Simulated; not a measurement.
## 1T-PtS2 bilayer, AA: gap against displacement field D/eps0, fitted and tested on a withheld row

System: 1T-PtS2 bilayer, AA, 4 S and 2 Pt in the cell. Cell as run: a = 3.560, b = 3.560, c = 44.229 Å, angles 90.0, 90.0, 120.0°, 6 atoms. From the study “The 1T-PtS2 bilayer (AA) between two gates”.

Method: plane-wave DFT, PBE-D3(BJ), built-in PAW; response to a displacement field between two gates. The program's warnings: xc potential rough in thin density. Spin-orbit coupling is left out, which matters for the bands of elements this heavy.

The smaller of the gaps on the path and on the k-mesh, counted as 0 under 0.03 eV.

The table, with one value held back:

| displacement field D/eps0 (V/nm) | gap (eV) |
| --- | --- |
| -1.8095 | 0.7705 |
| 0 | 0.7717 |
| 0.90476 | 0.7714 |
| 1.8095 | 0.7705 |
| 2.7143 | 0.7690 |
| 3.619 | ? |

**Question.** Fit the rows given and predict the gap at displacement field D/eps0 = 3.619 V/nm.

**Law.** A field shifts band edges to first order where they sit on different layers and to second order through mixing, so the gap is fitted as a parabola in the field. In symbols, E_g = c0 + c1 D + c2 D², with gap in eV.

**Fit.** Least squares on 5 rows gives c0 = 0.7717, c1 = 7.6534e-9 and c2 = -3.6648e-4.

| displacement field D/eps0 (V/nm) | computed | fit | computed − fit |
| --- | --- | --- | --- |
| -1.8095 | 0.7705 | 0.77050 | 0.00000 |
| 0 | 0.7717 | 0.77170 | 0.00000 |
| 0.90476 | 0.7714 | 0.77140 | 0.00000 |
| 1.8095 | 0.7705 | 0.77050 | 0.00000 |
| 2.7143 | 0.7690 | 0.76900 | 0.00000 |

The linear term is 7.7e-9 eV per V/nm and the quadratic one -3.7e-4 eV per (V/nm)².

**Prediction.** At displacement field D/eps0 = 3.619 V/nm the law predicts 0.76690 eV. The computed value is 0.7670 eV, 0.00010 above the prediction (under 0.1 % of it). The row lies beyond the fitted rows, so this is an extrapolation.

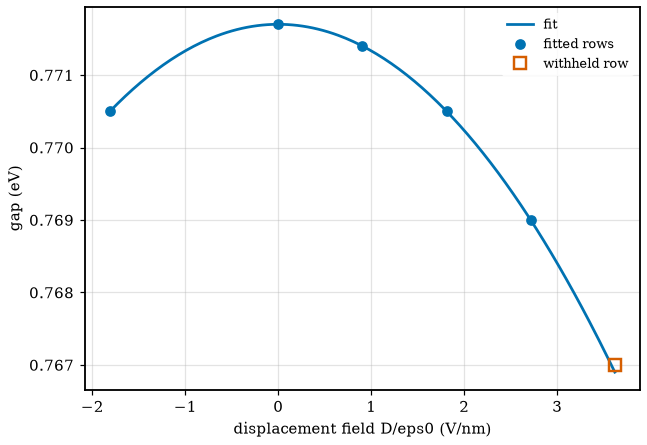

The rows, the fitted law and the withheld row.

Measured cost of this study's runs, whether or not they are used above (PBE-D3(BJ), PtS2, 6 atoms, k-mesh 24×24×1, cutoff 420 eV), all on 4 threads of Arm Neoverse V1, shared host:

| run | runs | wall time |
| --- | --- | --- |
| SCF, bands and DOS | 3 | 58 to 66 s each |
| SCF and bands | 3 | 63 to 71 s each |

[Hosts, paths, dates, database ids (printed as entryN), source tags and the programs' standing remarks are cut or masked in the printed files.]

[Maps of the electrostatic potential energy from the program leave out the sawtooth potential of an applied field or a dipole correction, so their vacuum need not be flat; planar profiles and work functions include it.]
